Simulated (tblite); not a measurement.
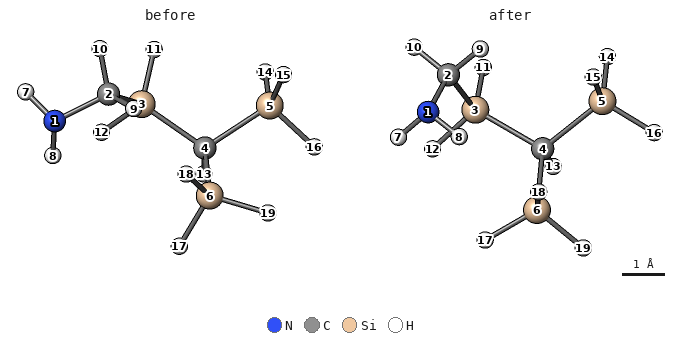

The structure of C2H13NSi3 before (left) and after (right) a relaxation, at one scale.

A ball-and-stick model, seen at a tilt.

Method: GFN2-xTB geometry optimisation, gas phase (tblite). 

Summarise the run.

Answer. The atom that moves furthest after the best rigid fit is H8 (2.24 Å). Largest moves by element: H 2.24 Å, N 1.00 Å, C 0.64 Å, Si 0.60 Å. Among the contacts that change: C2–Si3 1.833 → 1.914 Å, C4–Si6 1.842 → 1.904 Å, Si3–C4 1.860 → 1.906 Å, C2–H10 1.132 → 1.093 Å. Bond angles that change, for instance: H14–Si5–H15 114.6° → 109.1°, C4–Si5–H16 104.7° → 109.8°, H18–Si6–H19 113.0° → 108.2°. Among other motions, groups turn about C4–Si6 by about 45°, C2–Si3 by about 45°, Si3–C4 by about 40°. After 222 geometry steps the energy has fallen by 13.3 kcal/mol. Cost: 2.1 s on 1 thread of Arm Neoverse V1 (shared host).
